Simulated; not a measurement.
System: SrCoO₃, space group Pm-3m (No. 221), 5 atoms in the cell, a structure borrowed from another compound.

```xyz
5
Lattice="3.7667 0.0000 0.0000 0.0000 3.7667 0.0000 0.0000 0.0000 3.7667" Properties=species:S:1:pos:R:3 pbc="T T T"
Co    0.0000    0.0000    0.0000
O     1.8833    0.0000    0.0000
O     0.0000    1.8833    0.0000
O     0.0000    0.0000    1.8833
Sr    1.8833    1.8833    1.8833
```

DFT with r2SCAN, PAW plane waves, Ueff = 6.87 eV on Co d, spin-polarised, 6×6×6 k mesh, 500 eV cutoff, Fermi-Dirac smearing of 0.1 eV.

Predict the main features of the density of states.

It is a half-metal: only one spin has states at the Fermi level. The density of states at the Fermi level is about 1.8 per eV and cell (mean within 0.25 eV), or 0.36 per atom. By projected weight, the states within 0.3 eV of the Fermi level are O 2p almost alone. At the Fermi level spin up gives about 1.8 and spin down about 0 states per eV, a polarisation (up − down)/(up + down) of about 1.0. The two spin channels differ: the cell has a net moment of 1.0 μB, with spin up in the majority. Local moments are larger (3.6 μB in all) and partly cancel.

The structure was built from a prototype or by substitution, so it need not be a known phase. The cell is at 17 GPa in this functional.

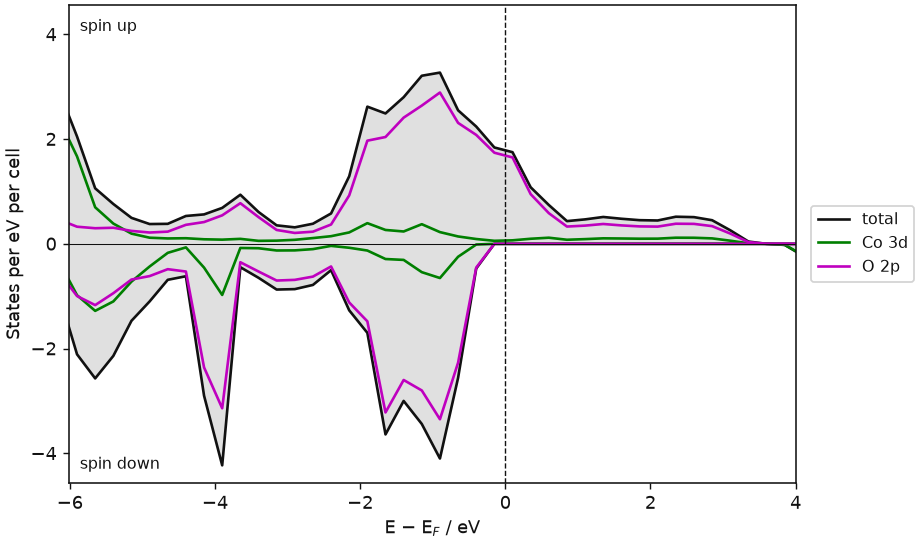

Density of states. Energies are counted from the Fermi level. The partial curves are projected on Löwdin-orthogonalised atomic shells. Spin-down states are drawn negative.

The run behind this (5 atoms in its input) took 1.8 min (wall time) on one thread (processor not recorded). The program was a development build.
